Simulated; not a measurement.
**Run report: Zn, geometry relaxation (part 1 of 2)**

System: Zn (P6₃/mmc, 2 atoms in the cell).
Method: DFT, PBEsol, PAW with the program's default frozen-core files, scalar-relativistic, no spin polarisation.

The structure was built on a prototype by a generator; it need not be a known phase. It belongs to a series of runs on one base structure; here: bulk cell relaxed.

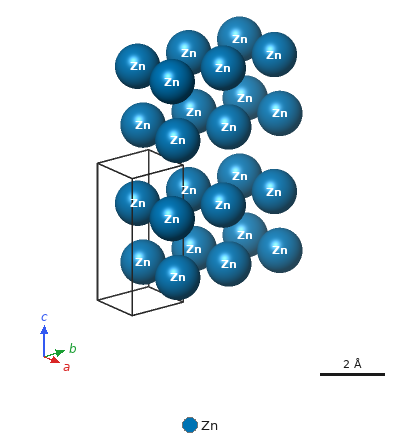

Figure 1. The starting structure (spheres-only view of the cell of the calculation, repeated 2 × 3 × 2, seen slightly off an axis).

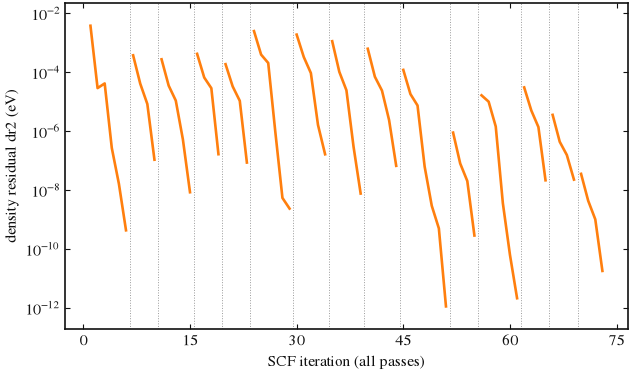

Figure 2. Convergence of the self-consistent field: density residual dr2 against the SCF iteration. The dotted lines part the SCF passes of the relaxation: geometry steps, rejected trials and re-solves on a re-selected basis. The 15 passes take 4 to 7 iterations each, 73 in all.

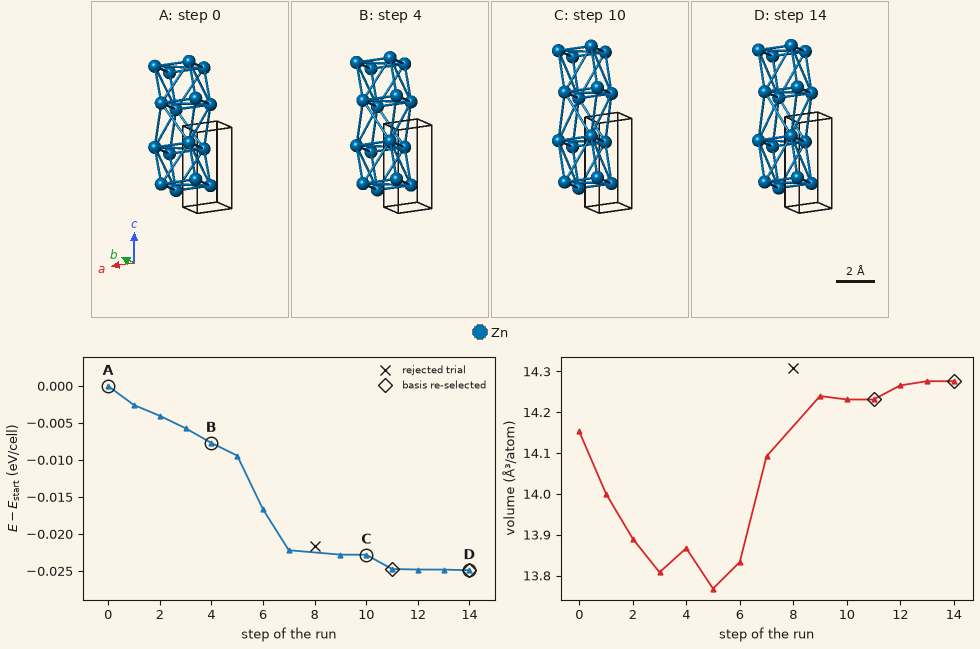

Figure 3. Frames of the relaxation (ball-and-stick view of the cell of the calculation, repeated 2 × 2 × 2, seen at an oblique angle) above the curves, on which the letters mark them (the first geometry is step 0 here and step 1 in the log).

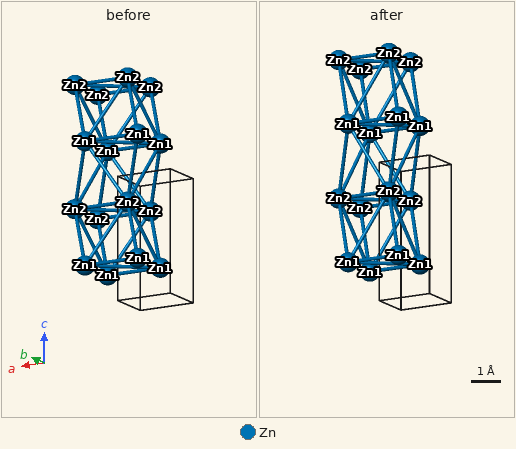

Figure 4. Before (left) and after (right) the relaxation, at one scale (ball-and-stick view of the cell of the calculation, repeated 2 × 2 × 2, seen at an oblique angle). The atoms keep their places relative to the cell (all moves are under 0.005 Å). The drawn cell changes as follows: a = b 2.722 → 2.590 Å (−4.9 %), c 4.410 → 4.916 Å (+11.5 %); the volume changes by +0.9 %. Among the contacts that change: Zn1–Zn2 2.708 → 2.877 Å, Zn1–Zn1 2.722 → 2.590 Å. The space group stays P6_3/mmc (No. 194). After 12 geometry steps the energy has fallen by 24.8 meV per cell of the calculation. All forces vanish by symmetry, so only the cell relaxes. The pressure goes from −1.39 to −0.01 GPa. The line search rejected the trial step at point 8 (counted from 0) and went back. 1 further SCF at an unchanged geometry re-selected the plane-wave basis for the new cell. The energy change given includes the shifts at the re-selections in mid-walk, which come without any move. A last SCF at the same geometry on a re-selected plane-wave basis shifts the energy by −0.1 meV per cell of the calculation. (Atoms are counted from 1 in the order of the input.)

These pictures come from the run below.

Input:
```yaml
crystal:
  lattice:
    - [2.7223520414, 0.0, 0.0]
    - [-1.3611760207, 2.3576260259, 0.0]
    - [0.0, 0.0, 4.4102103071]
  atoms:
    - { symbol: Zn, position: [0.3333333333, 0.6666666667, 0.25] }
    - { symbol: Zn, position: [0.6666666667, 0.3333333333, 0.75] }
kpoints:
  mp_grid: { grid: [18, 18, 10] }
scf:
  occupations: { method: fermi_dirac, width: 0.05 }
hamiltonian:
  xc: pbesol
  pseudopotentials: { kind: paw }
output:
  forces: true
  stress: true
relax:
  f_tol: 0.005
  max_steps: 40
  cell: {}
```

Command:
```bash
dft run input.yaml --threads 1 --pin off --max-ram 3584MiB --backend cpu --events-out ev --progress --plain --runs-dir out
```

Log:
```
Engine: dft, x86_64-unknown-linux-gnu
Pseudopotentials: kind: paw
Pseudopotential: Zn, paw, valence charge 12, recommended cutoff 420 eV (normal), Zn.paw
Functional definition: PBEsol
  exchange = pbesol_x
  correlation = pbesol_c
Crystal: 2 atoms, lattice volume = 28.306 Å³
Basis set: ecut = 420 eV, 549 PW (Γ), exchange–correlation on 40×40×60 points (8 copies of the dense FFT grid, shifted against one another)
Bands: 16, of which v1, the nominal top of the filled ones, is band 12 counted from 1 (11 counted from 0)
Symmetry: 24 space group operations
Space group: P63/mmc (ITA 194), of the structure as read, at distance tolerance 3.0e-5 Å
k-points: 222 of 3240
Non-local potential: Zn, projectors of the file, l = 0: 2, l = 1: 2, l = 2: 3, l = 3: 1
PAW form: soft (Blöchl's): semilocal exchange-correlation on the pseudo side does not see the compensation charge
PAW frozen core: Zn, regenerated for the run's functional, and the local potential with it (the file was generated under x = pbe(κ = 0.804, μ = 0.2195149727645171), c = pbe(β = 0.06672455060314922))
PAW one-centre angular grid: Zn, 590 points (default); XC on 64 Gauss nodes
Initial density: superposition of atomic densities (neutral atoms: chi_scale 0, normalization atom), corrected by the library's trained network
Initial wavefunctions: pseudopotential atomic-orbital guess
Functional: x = pbesol(κ = 0.804, μ = 0.12345679012345678), c = pbesol(β = 0.046)
SCF iter   1: F=—  HF=-6561.792401 eV  |F-HF|=—  |Δ(HF+E_count)|=         —  Δρ=5.08e-3  dr2=3.82e-3  ethr=1.77e-3  ⟨swp⟩=5.5  Hψ=17549  notcnv=0
preconditioner: auto → none  [metal: Δε(μ)=0.023 eV  Ē_g=13.296 eV  σ=0.050 eV  W_gap=0.12  n_scr=2 (ndim 8)  ℏωp=34.2 eV  f_vac=0.000  D(μ)=0.43/eV (n_scr^D=2)  sad-step TF]
SCF iter   2: F=—  HF=-6561.791711 eV  |F-HF|=—  |Δ(HF+E_count)|=   6.90e-4  Δρ=6.57e-4  dr2=2.92e-5  ethr=1.59e-5  ⟨swp⟩=2.0  Hψ=8857  notcnv=0  defer=1
SCF iter   3: F=—  HF=-6561.791481 eV  |F-HF|=—  |Δ(HF+E_count)|=   2.30e-4  Δρ=5.19e-4  dr2=4.20e-5  ethr=1.22e-7  ⟨swp⟩=3.2  Hψ=7946  notcnv=0  defer=1
SCF iter   4: F=—  HF=-6561.791457 eV  |F-HF|=—  |Δ(HF+E_count)|=   2.45e-5  Δρ=6.48e-5  dr2=2.71e-7  ethr=1.22e-7  ⟨swp⟩=2.0  Hψ=5822  notcnv=0  defer=1
iter 5 did not close the SCF: its close was put off for the readings that it lacked (scf_convergence_deferred on its scf_iter line)
SCF iter   5: F=-6561.791458 eV  HF=-6561.791458 eV  |F-HF|=2.26e-8  |Δ(HF+E_count)|=   9.35e-7  Δρ=1.23e-5  dr2=1.64e-8  ethr=1.13e-9  ⟨swp⟩=2.2  Hψ=6459  notcnv=0  defer=1
SCF iter   6: F=-6561.791458 eV  HF=-6561.791458 eV  |F-HF|=3.37e-10  |Δ(HF+E_count)|=   2.42e-9  Δρ=1.99e-6  dr2=4.33e-10  ethr=6.82e-11  ⟨swp⟩=2.6  Hψ=13751  notcnv=0
SCF 1 converged in 6 iterations: F = -6561.791458 eV  dr2 = 4.33e-10
  greatest PAW one-centre occupation: 0.979 electrons in one spin orbital (limit 2), on the Zn atom at site 1 (counted from 0), in its partial waves of l = 2
relax step   1: F+E_penalty+E_count = -6561.79145762 eV  Δ(F+E_penalty+E_count) = +0.000e0 eV  max|allowed force component| = 1.018e-16 eV/Å  Δτ_max = 0.0000 Å  P = -1.387 GPa  Ω = 28.306 Å³  (6 SCF iters, dr2 threshold 1.00e-7 eV, accepted)
Crystal: 2 atoms, lattice volume = 28.001 Å³
Initial density: handed on by an earlier stage of this run
Initial wavefunctions: those handed on with the density
iter 1 solved again at ethr=1.46e-6 eV; its pass at ethr=3.10e-3 eV (dr2=3.50e-4 eV) is discarded
SCF iter   1: F=—  HF=-6561.794162 eV  |F-HF|=—  |Δ(HF+E_count)|=         —  Δρ=1.42e-3  dr2=3.79e-4  ethr=1.46e-6  ⟨swp⟩=2.2  Hψ=22269  notcnv=0
preconditioner: auto → none  [metal: Δε(μ)=0.003 eV  Ē_g=13.426 eV  σ=0.050 eV  W_gap=0.02  n_scr=2 (ndim 8)  ℏωp=34.4 eV  f_vac=0.000  D(μ)=0.44/eV (n_scr^D=2)]
SCF iter   2: F=—  HF=-6561.794078 eV  |F-HF|=—  |Δ(HF+E_count)|=   8.35e-5  Δρ=5.88e-4  dr2=4.13e-5  ethr=1.46e-6  ⟨swp⟩=2.0  Hψ=6082  notcnv=0
SCF iter   3: F=—  HF=-6561.794029 eV  |F-HF|=—  |Δ(HF+E_count)|=   4.91e-5  Δρ=1.88e-4  dr2=8.39e-6  ethr=1.72e-7  ⟨swp⟩=2.0  Hψ=6188  notcnv=0
SCF iter   4: F=-6561.794026 eV  HF=-6561.794026 eV  |F-HF|=3.19e-8  |Δ(HF+E_count)|=   3.15e-6  Δρ=2.54e-5  dr2=1.08e-7  ethr=8.33e-10  ⟨swp⟩=3.9  Hψ=17067  notcnv=0
SCF 2 converged in 4 iterations: F = -6561.794026 eV  dr2 = 1.08e-7
relax step   2: F+E_penalty+E_count = -6561.79402611 eV  Δ(F+E_penalty+E_count) = -2.568e-3 eV  max|allowed force component| = 2.128e-16 eV/Å  Δτ_max = 0.0000 Å  P = -0.457 GPa  Ω = 28.001 Å³  energy of the carried Pulay correction = +1.928e-4 eV  (4 SCF iters, dr2 threshold 2.00e-7 eV, accepted)
Crystal: 2 atoms, lattice volume = 27.781 Å³
iter 1 solved again at ethr=1.21e-6 eV; its pass at ethr=3.10e-3 eV (dr2=2.90e-4 eV) is discarded
SCF iter   1: F=—  HF=-6561.795579 eV  |F-HF|=—  |Δ(HF+E_count)|=         —  Δρ=1.20e-3  dr2=2.77e-4  ethr=1.21e-6  ⟨swp⟩=2.1  Hψ=24315  notcnv=0
preconditioner: auto → none  [metal: Δε(μ)=0.030 eV  Ē_g=13.500 eV  σ=0.050 eV  W_gap=0.15  n_scr=2 (ndim 8)  ℏωp=34.5 eV  f_vac=0.000  D(μ)=0.46/eV (n_scr^D=2)]
SCF iter   2: F=—  HF=-6561.795522 eV  |F-HF|=—  |Δ(HF+E_count)|=   5.68e-5  Δρ=5.08e-4  dr2=3.54e-5  ethr=1.16e-6  ⟨swp⟩=2.0  Hψ=5875  notcnv=0
SCF iter   3: F=—  HF=-6561.795484 eV  |F-HF|=—  |Δ(HF+E_count)|=   3.76e-5  Δρ=2.30e-4  dr2=1.10e-5  ethr=1.48e-7  ⟨swp⟩=2.0  Hψ=6178  notcnv=0
SCF iter   4: F=—  HF=-6561.795482 eV  |F-HF|=—  |Δ(HF+E_count)|=   2.44e-6  Δρ=5.24e-5  dr2=5.28e-7  ethr=4.59e-8  ⟨swp⟩=2.0  Hψ=5228  notcnv=0
SCF iter   5: F=-6561.795482 eV  HF=-6561.795482 eV  |F-HF|=2.26e-9  |Δ(HF+E_count)|=   1.49e-8  Δρ=6.82e-6  dr2=8.49e-9  ethr=8.33e-10  ⟨swp⟩=4.2  Hψ=12711  notcnv=0
SCF 3 converged in 5 iterations: F = -6561.795482 eV  dr2 = 8.49e-9
relax step   3: F+E_penalty+E_count = -6561.79548177 eV  Δ(F+E_penalty+E_count) = -1.456e-3 eV  max|allowed force component| = 1.480e-16 eV/Å  Δτ_max = 0.0000 Å  P = +0.263 GPa  Ω = 27.781 Å³  energy of the carried Pulay correction = +3.394e-4 eV  (5 SCF iters, dr2 threshold 2.00e-7 eV, accepted)
Crystal: 2 atoms, lattice volume = 27.616 Å³
iter 1 solved again at ethr=1.84e-6 eV; its pass at ethr=3.10e-3 eV (dr2=4.41e-4 eV) is discarded
SCF iter   1: F=—  HF=-6561.797291 eV  |F-HF|=—  |Δ(HF+E_count)|=         —  Δρ=1.43e-3  dr2=4.25e-4  ethr=1.84e-6  ⟨swp⟩=2.0  Hψ=25704  notcnv=0
preconditioner: auto → none  [metal: Δε(μ)=0.009 eV  Ē_g=13.582 eV  σ=0.050 eV  W_gap=0.04  n_scr=2 (ndim 8)  ℏωp=34.6 eV  f_vac=0.000  D(μ)=0.55/eV (n_scr^D=2)]
SCF iter   2: F=—  HF=-6561.797213 eV  |F-HF|=—  |Δ(HF+E_count)|=   7.81e-5  Δρ=5.91e-4  dr2=6.67e-5  ethr=1.77e-6  ⟨swp⟩=2.1  Hψ=5853  notcnv=0
SCF iter   3: F=—  HF=-6561.797174 eV  |F-HF|=—  |Δ(HF+E_count)|=   3.89e-5  Δρ=4.17e-4  dr2=2.90e-5  ethr=2.78e-7  ⟨swp⟩=2.0  Hψ=6183  notcnv=0
SCF iter   4: F=-6561.797164 eV  HF=-6561.797164 eV  |F-HF|=4.69e-9  |Δ(HF+E_count)|=   9.70e-6  Δρ=3.93e-5  dr2=1.66e-7  ethr=8.33e-10  ⟨swp⟩=4.7  Hψ=18620  notcnv=0
SCF 4 converged in 4 iterations: F = -6561.797164 eV  dr2 = 1.66e-7
  greatest PAW one-centre occupation: 0.980 electrons in one spin orbital (limit 2), on the Zn atom at site 1 (counted from 0), in its partial waves of l = 2
relax step   4: F+E_penalty+E_count = -6561.79716395 eV  Δ(F+E_penalty+E_count) = -1.682e-3 eV  max|allowed force component| = 1.203e-16 eV/Å  Δτ_max = 0.0000 Å  P = +0.879 GPa  Ω = 27.616 Å³  energy of the carried Pulay correction = +4.599e-4 eV  (4 SCF iters, dr2 threshold 2.00e-7 eV, accepted)
Crystal: 2 atoms, lattice volume = 27.734 Å³
iter 1 solved again at ethr=8.57e-7 eV; its pass at ethr=3.10e-3 eV (dr2=2.06e-4 eV) is discarded
SCF iter   1: F=—  HF=-6561.799218 eV  |F-HF|=—  |Δ(HF+E_count)|=         —  Δρ=8.93e-4  dr2=1.89e-4  ethr=8.57e-7  ⟨swp⟩=2.4  Hψ=26586  notcnv=0
preconditioner: auto → none  [metal: Δε(μ)=0.016 eV  Ē_g=13.593 eV  σ=0.050 eV  W_gap=0.08  n_scr=2 (ndim 8)  ℏωp=34.5 eV  f_vac=0.000  D(μ)=0.63/eV (n_scr^D=2)]
SCF iter   2: F=—  HF=-6561.799157 eV  |F-HF|=—  |Δ(HF+E_count)|=   6.15e-5  Δρ=4.36e-4  dr2=3.33e-5  ethr=7.86e-7  ⟨swp⟩=2.7  Hψ=6469  notcnv=0
SCF iter   3: F=—  HF=-6561.799152 eV  |F-HF|=—  |Δ(HF+E_count)|=   5.15e-6  Δρ=2.44e-4  dr2=1.08e-5  ethr=1.39e-7  ⟨swp⟩=2.0  Hψ=5990  notcnv=0
SCF iter   4: F=-6561.799148 eV  HF=-6561.799148 eV  |F-HF|=1.80e-10  |Δ(HF+E_count)|=   3.74e-6  Δρ=2.87e-5  dr2=8.65e-8  ethr=8.33e-10  ⟨swp⟩=4.5  Hψ=18220  notcnv=0
SCF 5 converged in 4 iterations: F = -6561.799148 eV  dr2 = 8.65e-8
relax step   5: F+E_penalty+E_count = -6561.79914806 eV  Δ(F+E_penalty+E_count) = -1.984e-3 eV  max|allowed force component| = 8.327e-17 eV/Å  Δτ_max = 0.0000 Å  P = +0.592 GPa  Ω = 27.734 Å³  energy of the carried Pulay correction = +3.987e-4 eV  (4 SCF iters, dr2 threshold 2.00e-7 eV, accepted)
Crystal: 2 atoms, lattice volume = 27.536 Å³
iter 1 solved again at ethr=1.03e-5 eV; its pass at ethr=3.10e-3 eV (dr2=2.48e-3 eV) is discarded
SCF iter   1: F=—  HF=-6561.801504 eV  |F-HF|=—  |Δ(HF+E_count)|=         —  Δρ=3.40e-3  dr2=2.51e-3  ethr=1.03e-5  ⟨swp⟩=2.0  Hψ=27904  notcnv=0
preconditioner: auto → none  [metal: Δε(μ)=0.046 eV  Ē_g=13.693 eV  σ=0.050 eV  W_gap=0.22  n_scr=2 (ndim 8)  ℏωp=34.7 eV  f_vac=0.000  D(μ)=0.49/eV (n_scr^D=2)]
SCF iter   2: F=—  HF=-6561.800998 eV  |F-HF|=—  |Δ(HF+E_count)|=   5.06e-4  Δρ=1.29e-3  dr2=4.00e-4  ethr=1.03e-5  ⟨swp⟩=2.0  Hψ=6078  notcnv=0
SCF iter   3: F=—  HF=-6561.800978 eV  |F-HF|=—  |Δ(HF+E_count)|=   2.03e-5  Δρ=1.21e-3  dr2=2.08e-4  ethr=1.67e-6  ⟨swp⟩=2.0  Hψ=6210  notcnv=0
SCF iter   4: F=—  HF=-6561.800881 eV  |F-HF|=—  |Δ(HF+E_count)|=   9.64e-5  Δρ=9.64e-5  dr2=9.45e-7  ethr=8.68e-7  ⟨swp⟩=2.0  Hψ=5899  notcnv=0
SCF iter   5: F=—  HF=-6561.800856 eV  |F-HF|=—  |Δ(HF+E_count)|=   2.58e-5  Δρ=6.47e-6  dr2=5.45e-9  ethr=8.33e-10  ⟨swp⟩=5.8  Hψ=16353  notcnv=0
SCF iter   6: F=-6561.800856 eV  HF=-6561.800856 eV  |F-HF|=3.77e-10  |Δ(HF+E_count)|=   5.70e-9  Δρ=3.56e-6  dr2=2.37e-9  ethr=2.27e-11  ⟨swp⟩=2.6  Hψ=13439  notcnv=0
SCF 6 converged in 6 iterations: F = -6561.800856 eV  dr2 = 2.37e-9
relax step   6: F+E_penalty+E_count = -6561.80085551 eV  Δ(F+E_penalty+E_count) = -1.707e-3 eV  max|allowed force component| = 2.868e-16 eV/Å  Δτ_max = 0.0000 Å  P = +2.160 GPa  Ω = 27.536 Å³  energy of the carried Pulay correction = +5.677e-4 eV  (6 SCF iters, dr2 threshold 2.00e-7 eV, accepted)
Crystal: 2 atoms, lattice volume = 27.667 Å³
Basis set: ecut = 420 eV, 527 PW (Γ), exchange–correlation on 40×40×60 points (8 copies of the dense FFT grid, shifted against one another)
iter 1 solved again at ethr=7.48e-6 eV; its pass at ethr=3.10e-3 eV (dr2=1.80e-3 eV) is discarded
SCF iter   1: F=—  HF=-6561.808584 eV  |F-HF|=—  |Δ(HF+E_count)|=         —  Δρ=2.75e-3  dr2=1.91e-3  ethr=7.48e-6  ⟨swp⟩=2.3  Hψ=30886  notcnv=0
preconditioner: auto → none  [insulator: Δε(μ)=0.153 eV  Ē_g=13.762 eV  σ=0.050 eV  W_gap=0.59  n_scr=4 (ndim 8)  ℏωp=34.6 eV  f_vac=0.000  D(μ)=0.18/eV (n_scr^D=0)  ε∞_Penn≈7.3]
SCF iter   2: F=—  HF=-6561.808150 eV  |F-HF|=—  |Δ(HF+E_count)|=   4.35e-4  Δρ=1.16e-3  dr2=3.32e-4  ethr=7.48e-6  ⟨swp⟩=1.2  Hψ=3976  notcnv=0
SCF iter   3: F=—  HF=-6561.808129 eV  |F-HF|=—  |Δ(HF+E_count)|=   2.06e-5  Δρ=8.18e-4  dr2=9.44e-5  ethr=1.38e-6  ⟨swp⟩=2.0  Hψ=6181  notcnv=0
SCF iter   4: F=—  HF=-6561.808100 eV  |F-HF|=—  |Δ(HF+E_count)|=   2.87e-5  Δρ=1.20e-4  dr2=1.64e-6  ethr=3.93e-7  ⟨swp⟩=2.2  Hψ=6531  notcnv=0
SCF iter   5: F=-6561.808100 eV  HF=-6561.808100 eV  |F-HF|=1.55e-7  |Δ(HF+E_count)|=   4.06e-7  Δρ=3.42e-5  dr2=1.65e-7  ethr=8.33e-10  ⟨swp⟩=6.0  Hψ=17208  notcnv=0
SCF 7 converged in 5 iterations: F = -6561.808100 eV  dr2 = 1.65e-7
  greatest PAW one-centre occupation: 0.981 electrons in one spin orbital (limit 2), on the Zn atom at site 1 (counted from 0), in its partial waves of l = 2
relax step   7: F+E_penalty+E_count = -6561.80809971 eV  Δ(F+E_penalty+E_count) = -7.244e-3 eV  max|allowed force component| = 6.476e-17 eV/Å  Δτ_max = 0.0000 Å  P = +2.805 GPa  Ω = 27.667 Å³  energy of the carried Pulay correction = +5.311e-4 eV  (5 SCF iters, dr2 threshold 2.00e-7 eV, accepted)
Crystal: 2 atoms, lattice volume = 28.184 Å³
Basis set: ecut = 420 eV, 563 PW (Γ), exchange–correlation on 40×40×60 points (8 copies of the dense FFT grid, shifted against one another)
iter 1 solved again at ethr=4.38e-6 eV; its pass at ethr=3.10e-3 eV (dr2=1.05e-3 eV) is discarded
SCF iter   1: F=—  HF=-6561.813984 eV  |F-HF|=—  |Δ(HF+E_count)|=         —  Δρ=2.51e-3  dr2=1.14e-3  ethr=4.38e-6  ⟨swp⟩=3.2  Hψ=27299  notcnv=0
preconditioner: auto → none  [insulator: Δε(μ)=0.156 eV  Ē_g=13.648 eV  σ=0.050 eV  W_gap=0.59  n_scr=4 (ndim 8)  ℏωp=34.3 eV  f_vac=0.000  D(μ)=0.19/eV (n_scr^D=0)  ε∞_Penn≈7.3]
SCF iter   2: F=—  HF=-6561.813725 eV  |F-HF|=—  |Δ(HF+E_count)|=   2.60e-4  Δρ=9.19e-4  dr2=1.04e-4  ethr=4.38e-6  ⟨swp⟩=2.1  Hψ=6451  notcnv=0
SCF iter   3: F=—  HF=-6561.813610 eV  |F-HF|=—  |Δ(HF+E_count)|=   1.14e-4  Δρ=3.34e-4  dr2=2.46e-5  ethr=4.33e-7  ⟨swp⟩=3.0  Hψ=8353  notcnv=0
SCF iter   4: F=—  HF=-6561.813638 eV  |F-HF|=—  |Δ(HF+E_count)|=   2.80e-5  Δρ=3.66e-5  dr2=2.99e-7  ethr=1.02e-7  ⟨swp⟩=2.6  Hψ=5925  notcnv=0
SCF iter   5: F=-6561.813638 eV  HF=-6561.813638 eV  |F-HF|=7.76e-9  |Δ(HF+E_count)|=   7.68e-8  Δρ=6.13e-6  dr2=7.66e-9  ethr=8.33e-10  ⟨swp⟩=5.7  Hψ=15648  notcnv=0
SCF 8 converged in 5 iterations: F = -6561.813638 eV  dr2 = 7.66e-9
relax step   8: F+E_penalty+E_count = -6561.81363828 eV  Δ(F+E_penalty+E_count) = -5.539e-3 eV  max|allowed force component| = 1.850e-16 eV/Å  Δτ_max = 0.0000 Å  P = +0.832 GPa  Ω = 28.184 Å³  energy of the carried Pulay correction = +2.084e-4 eV  (5 SCF iters, dr2 threshold 2.00e-7 eV, accepted)
Crystal: 2 atoms, lattice volume = 28.619 Å³
iter 1 solved again at ethr=3.42e-6 eV; its pass at ethr=3.10e-3 eV (dr2=8.22e-4 eV) is discarded
```

The run behind this (2 atoms in its input) took 43 s on one thread of Intel Xeon 6975P-C (Granite Rapids), with a peak memory of 0.44 GiB. The host was shared, so the time is rough. The program was a development build.
